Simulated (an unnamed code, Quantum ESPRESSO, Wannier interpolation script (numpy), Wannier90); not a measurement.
## Spin Hall response of honeycomb sheet of Sb

Wanted: a Wannier model of honeycomb sheet of Sb with spin–orbit coupling and its spin Hall conductivity.

Calculated with the unnamed code; PBE, plane waves, spinors with spin–orbit coupling; Wannier interpolation.

## Step 1: The starting structure

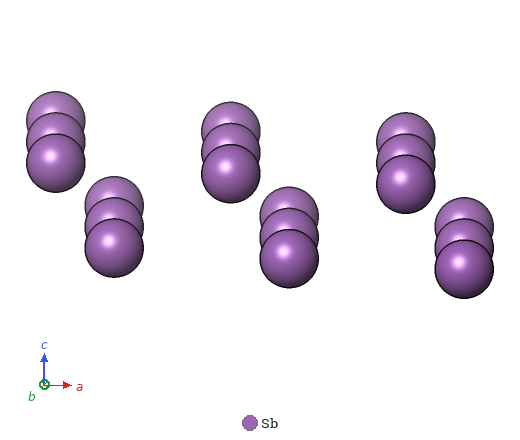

The starting structure, seen nearly edge on (antimony purple). 3×3×1 cells are drawn.

The cell holds 2 atoms: 2 Sb. Cell: a = 4.054 Å, b = 4.054 Å, c = 14.500 Å, α = 90.0°, β = 90.0°, γ = 120.0°. own sheet built from covalent radii, 13 A of vacuum; start for a relaxation. Vacuum lies along c.

 

## Step 2: Coarse relaxation

The built sheet is only a guess, so atoms and in-plane cell are relaxed first, cheaply: no spin–orbit coupling and a coarse mesh. The height of the cell is held.

input.yaml reads:

```yaml
crystal:
  lattice:
    - [4.054035, 0.0, 0.0]
    - [-2.027018, 3.510897, 0.0]
    - [0.0, 0.0, 14.5]
  atoms:
    - { symbol: Sb, position: [0.33333333, 0.66666667, 0.55172414] }
    - { symbol: Sb, position: [0.66666667, 0.33333333, 0.44827586] }
kpoints:
  mp_grid: { grid: [5, 5, 1] }
scf:
  occupations: { method: fermi_dirac, width: 0.05 }
  max_iter: 100
hamiltonian:
  xc: pbe
relax:
  adjacent_minimum: "off"
  f_tol: 0.05
  max_steps: 40
  cell: { fix: [c, alpha, beta] }
```

Started as:

```console
> dft run input.yaml --threads 4 --pin off --max-ram 10240MiB --backend cpu --events-out ev --progress --plain --runs-dir out
```

Numbers of over 12 decimals in the logs are rounded to 6 here.

The program printed:

```text
Engine: dft, aarch64-unknown-linux-gnu
Pseudopotentials: kind: paw
Pseudopotential: Sb, paw, valence charge 15, recommended cutoff 420 eV (normal), Sb.paw
Functional definition: PBE
  parameter kappa = 0.804
  parameter beta = 0.066725
  exchange = pbe_x(kappa = kappa, mu = beta*pi^2/3)
  correlation = pbe_c(beta = beta)
Crystal: 2 atoms, lattice volume = 206.383 Å³
[...]
--- Relaxed structure (4 steps of the walk, 3 accepted, 1 SCFs on fresh bases) ---
  F+E_penalty+E_count = -12968.77801407 eV   max|allowed force component| = 2.862e-2 eV/Å   (the final SCF, on the basis selected at the relaxed cell)
  cell:  # Å, volume = 214.6882 Å³
    - [4.134802, 2.944263310556366e-7, 0]
    - [-2.067401, 3.580844, 0]
    - [0, 0, 14.5]
  atoms:
    - { symbol: Sb, position: [0.333333, 0.666667, 0.556200] }
    - { symbol: Sb, position: [0.666667, 0.333333, 0.443800] }
[key lines of the parts left out:]
SCF converged after 5 iterations
Free energy (F): -12968.778014 eV
Fermi energy:    -0.150996 eV
P = ⅓ Tr σ = 0.0029 GPa (0.029 kbar)
```

Run time: 1.7 s. Hardware: 4 threads of Arm Neoverse V2, shared host; peak memory 0.42 GiB.

The steps of the relaxation:

```
step  energy less that of the first step (eV)  largest force component (eV/Å)  pressure (GPa)  volume (Å³)
   1                                   0.0000                          1.5438            1.68       206.38
   2                                   0.1347                          1.9484           -1.24       208.67
   3                                  -0.1302                          0.2265           -0.11       213.73
   4                                  -0.1334                          0.0285            0.01       214.69
  5*                                  -0.1339                          0.0286            0.00       214.69
```

Relaxation steps marked * repeat the geometry before them on a plane-wave basis chosen anew for their cell, so energy and pressure can jump there. Relaxation step 2 was tried and not accepted.

Forces are held to the 12 operations that the run works with; a distortion that breaks them can't arise in this run.

```
cell as run  before  after  change
      a (Å)   4.054  4.135  +2.0 %
      b (Å)   4.054  4.135  +2.0 %
```

The atoms that moved most (Å, along periodic axes as changes of fractional coordinates times the final cell, across vacuum about the mean position):

```
atom     dx     dy      dz  length
 Sb1  0.000  0.000   0.065   0.065
 Sb2  0.000  0.000  -0.065   0.065
```

The relaxed structure:

```
Sb
1.0
     4.13480    0.00000    0.00000
    -2.06740    3.58084    0.00000
     0.00000    0.00000   14.50000
Sb
2
Direct
  0.33333 0.66667 0.55620
  0.66667 0.33333 0.44380
```

## Step 3: Relaxation

A finer mesh and a tighter force limit carry the relaxation on; a new start also renews the basis for the changed cell.

input.yaml reads:

```yaml
crystal:
  lattice:
    - [4.1348022659, 2.944e-07, 0.0]
    - [-2.0674013879, 3.5808436547, 0.0]
    - [0.0, 0.0, 14.5]
  atoms:
    - { symbol: Sb, position: [0.3333333333, 0.6666666667, 0.5561996946] }
    - { symbol: Sb, position: [0.6666666667, 0.3333333333, 0.4438003054] }
kpoints:
  mp_grid: { grid: [7, 7, 1] }
scf:
  occupations: { method: fermi_dirac, width: 0.05 }
  max_iter: 100
hamiltonian:
  xc: pbe
relax:
  adjacent_minimum: "off"
  f_tol: 0.01
  max_steps: 60
  cell: { fix: [c, alpha, beta] }
```

The program printed:

```text
[...]
Crystal: 2 atoms, lattice volume = 214.688 Å³
Basis set: ecut = 420 eV, 4129 PW (Γ), exchange–correlation on 60×60×200 points (8 copies of the dense FFT grid, shifted against one another)
Bands: 19, of which v1, the nominal top of the filled ones, is band 15 counted from 1 (14 counted from 0)
Symmetry: 12 space group operations
[...]
k-points: 8 of 49
[...]
0.000000       0.000118      -0.000000
        0.000000       0.000000      -0.000376
  P = ⅓ Tr σ = -0.0000 GPa (-0.000 kbar)
--- Relaxed structure (4 steps of the walk, 3 accepted, 1 SCFs on fresh bases) ---
[...]
cell:  # Å, volume = 213.9105 Å³
    - [4.127306, 2.9386175095674024e-7, 0]
    - [-2.063653, 3.574352, 0]
    - [0, 0, 14.5]
  atoms:
    - { symbol: Sb, position: [0.333333, 0.666667, 0.556243] }
    - { symbol: Sb, position: [0.666667, 0.333333, 0.443757] }
[key lines of the parts left out:]
SCF converged after 5 iterations
Free energy (F): -12968.814693 eV
Fermi energy:    -0.210595 eV
```

Elapsed: 1.9 s, on 4 threads; peak memory 0.45 GiB.

Step by step:

```
step  energy less that of the first step (eV)  largest force component (eV/Å)  pressure (GPa)  volume (Å³)
   1                                   0.0000                          0.0123           -0.04       214.69
   2                                  -0.0001                          0.0121            0.00       214.09
   3                                  -0.0002                          0.0169            0.00       213.71
   4                                  -0.0002                          0.0000            0.00       213.91
  5*                                  -0.0001                          0.0000            0.00       213.91
```

Relaxation steps marked * repeat the geometry before them on a plane-wave basis chosen anew for their cell, so energy and pressure can jump there. Relaxation step 3 was tried and not accepted.

Forces are held to the 12 operations that the run works with; a distortion that breaks them can't arise in this run.

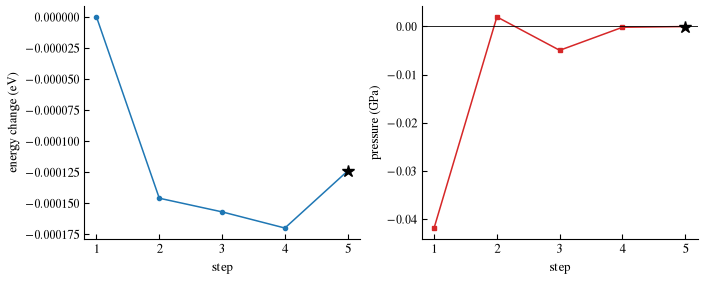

Energy and pressure along the relaxation. Stars mark steps on a basis chosen anew.

```
cell as run  before  after  change
      a (Å)   4.135  4.127  -0.2 %
      b (Å)   4.135  4.127  -0.2 %
```

Final coordinates:

```
Sb
1.0
     4.12731    0.00000    0.00000
    -2.06365    3.57435    0.00000
     0.00000    0.00000   14.50000
Sb
2
Direct
  0.33333 0.66667 0.55624
  0.66667 0.33333 0.44376
```

## Step 4: Self-consistent run

A spin Hall current needs spin–orbit coupling here, so the states are spinors from the start. The run fixes the density and the energy scale for the windows of the Wannier step. A path through the zone is solved too, as a test for the model.

input.yaml reads:

```yaml
crystal:
  lattice:
    - [4.1273064121, 2.939e-07, 0.0]
    - [-2.0636534606, 3.5743520552, 0.0]
    - [0.0, 0.0, 14.5]
  atoms:
    - { symbol: Sb, position: [0.3333333333, 0.6666666667, 0.5562429193] }
    - { symbol: Sb, position: [0.6666666667, 0.3333333333, 0.4437570807] }
kpoints:
  mp_grid: { grid: [6, 6, 1] }
  band_path:
    path:
      - [0.0, 0.0, 0.0]
      - [0.5, 0.0, 0.0]
      - [0.3333333333, 0.3333333333, 0.0]
      - [0.0, 0.0, 0.0]
    npoints: 15
scf:
  occupations: { method: fermi_dirac, width: 0.05 }
  n_extra_bands: 8
  max_iter: 120
hamiltonian:
  xc: pbe
magnetization:
  noncollinear: true
  spin_orbit: true
output:
  write_bands: true
  eigenvalues: true
checkpoint:
  write: ck
```

The program printed:

```text
[...]
non-collinear run that drives no moment, with spin-orbit: no starting moment large enough to seed its density (crystal.atoms[].spin), no starting occupations that ask for one, no magnetisation constraint and no magnetic field, so the semilocal B_xc is pinned to zero
Crystal: 2 atoms, lattice volume = 213.910 Å³
Basis set: ecut = 420 eV, 4105 PW (Γ)
Bands: 38, of which v1, the nominal top of the filled ones, is band 30 counted from 1 (29 counted from 0)
Symmetry: 12 space group operations + 12 with time reversal
[...]
k-points: 7 of 36
Projection manifold: j_resolved (fully-relativistic pseudo-atomic orbitals)
[...]
SCF iter   1: F=—  HF=-12973.661193 eV  |F-HF|=—  |Δ(HF+E_count)|=         —  Δρ=1.05e-2  dr2=2.42e-1  dr2_m=0.00e0 (ungated)  ethr=7.91e-4  |M|=0.00e0 ∫|m|=0.00e0 μB  |m|>n=0.0e0 m-floor=0.0e0 τ_xc=0.0e0  β_m=0.30  ⟨swp⟩=1.7  Hψ=1020  notcnv=0
[...]
spin=Noncollinear: Resta preconditioning applied to the charge; magnetization (m_x, m_y, m_z) channels mix plain (no charge-response kernel on spin).
SCF iter   2: F=—  HF=-12973.644048 eV  |F-HF|=—  |Δ(HF+E_count)|=   1.71e-2  Δρ=7.66e-3  dr2=1.28e-1  dr2_m=0.00e0 (ungated)  ethr=7.91e-4  |M|=0.00e0 ∫|m|=0.00e0 μB  |m|>n=0.0e0 m-floor=0.0e0 τ_xc=0.0e0  β_m=0.65  ⟨swp⟩=1.4  Hψ=136  notcnv=0
[...]
SCF iter   7: F=-12973.629400 eV  HF=-12973.629400 eV  |F-HF|=1.84e-8  |Δ(HF+E_count)|=   3.98e-7  Δρ=2.44e-6  dr2=1.05e-8  dr2_m=0.00e0 (ungated)  ethr=3.33e-10  |M|=0.00e0 ∫|m|=0.00e0 μB  |m|>n=0.0e0 m-floor=0.0e0 τ_xc=0.0e0  ⟨swp⟩=9.0  Hψ=469  notcnv=0
SCF 1 converged in 7 iterations: F = -12973.629400 eV  dr2 = 1.05e-8
[...]
NSCF: frozen V_eff on 46 k-points
SCF converged after 7 iterations
Magnetization: |M| = 0.0000 μB,  M = (+0.0000, +0.0000, +0.0000) μB
Absolute magnetization: 0.0000 μB (∫|m|)
  site 0: m = (+0.0000, +0.0000, +0.0000) μB, |m| = 0.0000 μB  (R = 1.19 Å)
  site 1: m = (+0.0000, +0.0000, +0.0000) μB, |m| = 0.0000 μB  (R = 1.19 Å)
Free energy (F): -12973.629400 eV
[...]
Internal energy: -12973.629396 eV  (E = F + TS)
E sigma→0 (E₀):  -12973.629398 eV
Entropy (-TS):   -0.000004 eV (-0.002 meV/atom)
Fermi energy:    -0.088143 eV
[...]
--- Band table (eV; the first three rows and the last of 7) ---
  k-point 0: bands = [... 26 lower, -0.9070, -0.9070, -0.5693, -0.5693, 0.6798, 0.6798, 1.7445, 1.7445, ... 4 higher]
  k-point 1: bands = [... 26 lower, -1.5361, -1.5361, -1.1297, -1.1297, 0.9243, 0.9243, 2.3473, 2.3473, ... 4 higher]
  k-point 2: bands = [... 26 lower, -2.1861, -2.1861, -1.5696, -1.5696, 0.4829, 0.4829, 2.2570, 2.2570, ... 4 higher]
  k-point 6: bands = [... 26 lower, -2.6940, -2.6940, -2.5149, -2.5149, 0.7226, 0.7226, 2.7015, 2.7015, ... 4 higher]
```

The job ended after 10 s (4 threads; peak memory 0.86 GiB).

This step gave:

```yaml
fermi_energy: -0.08814 eV
gap_the_smaller_of_mesh_and_path: 1.034 eV
```

The run, held to time reversal, converged; its Fermi energy lies at -0.09 eV on this program's zero.

## Step 5: Topological invariants

The run restarts from the converged density, follows the filled states over planes of the zone, and reads parities where the symmetry of the state allows it.

input.yaml, the sections that differ from step 4:

```yaml
kpoints:
  mp_grid: { grid: [6, 6, 1] }
checkpoint:
  read: ck
output:
  topological_invariants: true
# crystal, scf, hamiltonian, magnetization: as in step 4
```

The program printed:

```text
[...]
Crystal: 2 atoms, lattice volume = 213.910 Å³
Basis set: ecut = 420 eV, 4105 PW (Γ)
Bands: 38, of which v1, the nominal top of the filled ones, is band 30 counted from 1 (29 counted from 0)
[... 1 set-up line left out ...]
[...]
k-points: 7 of 36
[...]
--- Topological invariants of the lowest 30 bands, as many as the electrons (of this functional, at the state reached) ---
  two sampled axes: the sheet's index is ν = 0
  bands 30 and 31 are separated throughout the plane, as estimated from the states at the SCF's k-points
  smallest direct gap kept (no minimum is searched for): 1.2492 eV, known to 1.7e-4 eV, at k = (0.0000, 0.0000, 0.0000) in reciprocal vectors
  plane       ν
  k3 = 0      0
[key lines of the parts left out:]
Converged-ψ floor refinement (derivative, response, wavefunction or occupation consumer): ⟨swp⟩=7.1  Hψ=1094  notcnv=0
SCF converged after 3 iterations
Magnetization: |M| = 0.0000 μB,  M = (+0.0000, +0.0000, +0.0000) μB
Free energy (F): -12973.629400 eV
Fermi energy:    -0.088154 eV
```

Wall time 9.1 s (4 threads); peak memory 0.91 GiB.

Planes of the zone:

```
normal   place  result
    b3  centre   ν = 0
```

Odd-parity filled bands at the time-reversal-invariant points:

```
              k  odd bands
(0.0, 0.0, 0.0)         12
(0.0, 0.5, 0.0)         16
(0.5, 0.0, 0.0)         16
(0.5, 0.5, 0.0)         16
```

The Z₂ index is 0: no edge states are protected by time reversal.

## Step 6: Wannier functions

Hall sums need up to millions of k-points, far too many to solve directly. Wannier functions carry the Hamiltonian from a coarse mesh to any point. States in the frozen window are kept exactly on the mesh, and the wide outer window gives the s and p orbitals states to project on.

Trial orbitals: Sb 5s and Sb 5p (16 spinor functions). The windows are counted from -0.05 eV, midway between the highest filled and the lowest empty state of the run before: outer to 10.0 eV above it, frozen to 1.9 eV.

input.yaml, as its differences from that of step 5:

```diff
@@ -22,2 +22,6 @@
 output:
-  topological_invariants: true
+  wannier:
+    kmesh: [4, 4, 1]
+    projections: [{ species: Sb, l: s, shell: 5 }, { species: Sb, l: p, shell: 5 }]
+    seedname: w
+    disentanglement: { window: [-12.19, 9.95], frozen_window: [-12.19, 1.85] }
```

The program printed:

```text
[...]
Crystal: 2 atoms, lattice volume = 213.910 Å³
Basis set: ecut = 420 eV, 4105 PW (Γ)
Bands: 38, of which v1, the nominal top of the filled ones, is band 30 counted from 1 (29 counted from 0)
[... 1 set-up line left out ...]
[...]
k-points: 7 of 36
Projection manifold: j_resolved (fully-relativistic pseudo-atomic orbitals)
[...]
SCF iter   3: F=-12973.629400 eV  HF=-12973.629400 eV  |F-HF|=3.42e-9  |Δ(HF+E_count)|=   9.76e-9  Δρ=7.76e-7  dr2=1.35e-9  dr2_m=0.00e0 (ungated)  ethr=2.20e-11  |M|=0.00e0 ∫|m|=0.00e0 μB  |m|>n=0.0e0 m-floor=0.0e0 τ_xc=0.0e0  ⟨swp⟩=1.0  Hψ=403  notcnv=0
SCF 1 converged in 3 iterations: F = -12973.629400 eV  dr2 = 1.35e-9
[...]
WARN: eigensolver did not converge in 7 slots of this pass, the one above among them; of largest residual over every band (k=4): 2 band(s) unlocked (lowest unlocked band 36, counted from 0; max residual 2.06e-2 eV among the unlocked bands, 2.06e-2 eV over every band); of lowest unlocked band (k=0): band 36
the Wannier pass solved 7 of the 16 points of its mesh, and has the states at the others by symmetry: states obtained by the crystal's operations at points that were solved too leave a residual of 1.71e-13 eV (read by the count's bands and the next), within 1.11e-5 eV
[...]
SCF converged after 3 iterations
Magnetization: |M| = 0.0000 μB,  M = (+0.0000, +0.0000, +0.0000) μB
Absolute magnetization: 0.0000 μB (∫|m|)
  site 0: m = (+0.0000, +0.0000, +0.0000) μB, |m| = 0.0000 μB  (R = 1.19 Å)
  site 1: m = (+0.0000, +0.0000, +0.0000) μB, |m| = 0.0000 μB  (R = 1.19 Å)
Free energy (F): -12973.629400 eV
[...]
Internal energy: -12973.629396 eV  (E = F + TS)
E sigma→0 (E₀):  -12973.629398 eV
Entropy (-TS):   -0.000004 eV (-0.002 meV/atom)
Fermi energy:    -0.088154 eV
[...]
--- Band table (eV; the first three rows and the last of 7) ---
  k-point 0: bands = [... 26 lower, -0.9070, -0.9070, -0.5694, -0.5694, 0.6798, 0.6798, 1.7444, 1.7444, ... 4 higher]
  k-point 1: bands = [... 26 lower, -1.5361, -1.5361, -1.1297, -1.1297, 0.9243, 0.9243, 2.3472, 2.3472, ... 4 higher]
  k-point 2: bands = [... 26 lower, -2.1861, -2.1861, -1.5696, -1.5696, 0.4829, 0.4829, 2.2570, 2.2570, ... 4 higher]
  k-point 6: bands = [... 26 lower, -2.6941, -2.6941, -2.5149, -2.5149, 0.7226, 0.7226, 2.7015, 2.7015, ... 4 higher]
```

Run time: 15 s. Hardware: 4 threads; peak memory 0.87 GiB.

The run warns that some states missed the solver's threshold; the test on the path below shows whether that reached the model.

The run wrote the overlaps, projections and energies for the next step.

## Step 7: Sums over the zone

Now the model is summed over the zone. Several meshes show the convergence; the finer ones use the symmetry of the state to skip equivalent points.

A script picks the subspace from the projections, lowers the spread by a short descent, and takes spin and orbital operators from the orthonormalised projections. Pairs of states closer than 0.02 eV are damped in the spin and orbital sums (the key broadening serves the optics alone). Meshes are rounded to multiples of the Wannier mesh, and the results are averaged over the point group, which imposes its zeros and equalities. The tops of the windows are set anew from the energies on the Wannier mesh. The cell holds 14.5 Å along the normal, vacuum included. Logs give S/cm of that cell; tables and results give the sheet's conductance, and components with a current or field along the normal have no meaning.

berry.in reads:

```
seed = w
model = projections
fermi_energy = -0.05231
temperature = 100
threads = 4
meshes = 44 44 1  96 96 1  148 148 1
reduce_mesh = true
outer_window = -12.19 9.10
frozen_window = -12.19 2.11
subspace_iterations = 15
spread_steps = 150
start = atomic
broadening = 0.1
bands_file = bands.tsv
path = 0 0 0  0.5 0 0  0.33333333 0.33333333 0  0 0 0
check_window = 2.02
```

Started as:

```console
> python berry.py berry.in
```

The program printed:

```text
Wannier interpolation of Berry-phase quantities

 bands 58, functions 16, k-points 16 (4 4 1), neighbours 8
 states in the outer window: 32 to 36; frozen: 12 to 14
 subspace: Omega_I = 27.2781 A^2 after 15 iterations; least singular value of the projections 5.74e-01; spread descent 44 steps; share on the trial orbitals 0.9856
 total spread 34.1488 A^2
   n      centre (A)                     spread (A^2)
   1    0.0000    2.4271    7.4006     1.9763
   2    0.0000    2.4271    7.4006     1.9763
   3    2.0636    1.1473    7.0994     1.9763
   4    2.0636    1.1473    7.0994     1.9763
   5    0.0000    2.9578    8.5193     1.9225
   6    0.0000    2.9578    8.5193     1.9225
[...]
sums are averaged over 24 operations of the point group (12 with time reversal)

 bands on the path within 2.02 eV of the Fermi level: miss against the run's own, r.m.s. 79.6 meV, largest 339 meV (475 levels)
 model ready after 0 s

 anomalous Hall conductivity at the Fermi level (S/cm)
   mesh            T = 0: yz          zx          xy    |  T: yz          zx          xy       seconds   points summed
   44   44    1          0.0         0.0         0.0  |         0.0         0.0         0.0       0.3      1936
   96   96    1          0.0         0.0         0.0  |         0.0         0.0         0.0       0.2       976
  148  148    1          0.0         0.0         0.0  |         0.0         0.0         0.0       0.4      2128
 mesh 44 44 1: spin Hall z:xy x:yz y:zx       4.8       2.2       2.4; orbital     -33.8       8.1       5.6; Nernst   0.000   0.000   0.000
 mesh 96 96 1: spin Hall z:xy x:yz y:zx       4.9       2.2       2.2; orbital     -33.0       8.0       7.4; Nernst   0.000   0.000   0.000
 mesh 148 148 1: spin Hall z:xy x:yz y:zx       4.9       2.2       2.2; orbital     -33.0       8.0       7.4; Nernst   0.000   0.000   0.000
 largest part removed by the averaging on the shifted mesh 44 44 1 (noise of model and mesh): ahc 0, shc 0, ohc 6

 at the Fermi level, T = 100 K: states below 10.000, density of states 0.000 /eV a cell
[...]
plasma energies xx yy zz (eV):    0.000    0.000    0.000
[...]
spin Hall conductivity ((hbar/e) S/cm); rows current, columns field
   x         0.4        0.0        0.0
             0.0       -0.4        2.2
             0.0       -2.2        0.0
   y         0.0       -0.4       -2.2
            -0.4        0.0        0.0
             2.2        0.0        0.0
   z         0.0        4.9        0.0
            -4.9        0.0        0.0
             0.0        0.0        0.0
 orbital (atom-centred) Hall conductivity ((hbar/e) S/cm); rows current, columns field
   x       -38.4        0.0        0.0
             0.0       38.4        8.0
             0.0       -7.4        0.0
   y         0.0       38.4       -8.0
            38.4        0.0        0.0
             7.4        0.0        0.0
   z         0.0      -33.0        0.0
            33.0        0.0        0.0
             0.0        0.0        0.0
[...]
done after 1 s
```

Wall time 1.6 s (4 threads); peak memory 0.1 GiB.

The model misses the run's bands near the Fermi energy by more than 50 meV r.m.s. or 400 meV, so its sums are not taken as properties.

Numbers from this step:

- least singular value of the projections: 0.5738
- miss along the path near the Fermi energy, r.m.s.: 0.07957 eV
- miss along the path near the Fermi energy, largest: 0.3386 eV

## Step 8: Results

```yaml
hall_conductivities: none obtained
```

No Hall value is taken from this chain: the model missed its limits, as told above.

[Logs and program files are shortened in this print: banners, set-up blocks, solver, clock and traceback lines can be left out without a mark of their own.]

[Logs are printed without paths, hosts, clocks, repeated set-up lines and the standing remarks that a program may print on its own settings, such as how far it seeks lower states.]

[Hosts, paths, dates, database ids (printed as entryN), source tags and the programs' standing remarks are cut or masked in the printed files.]

[Where a cell is said to come from a database of computed structures, the database is the Materials Project.]

[Lattice constants of own cells that a recipe calls measured were typed without a cited source.]

[This study's Quantum ESPRESSO runs used version 7.5.]
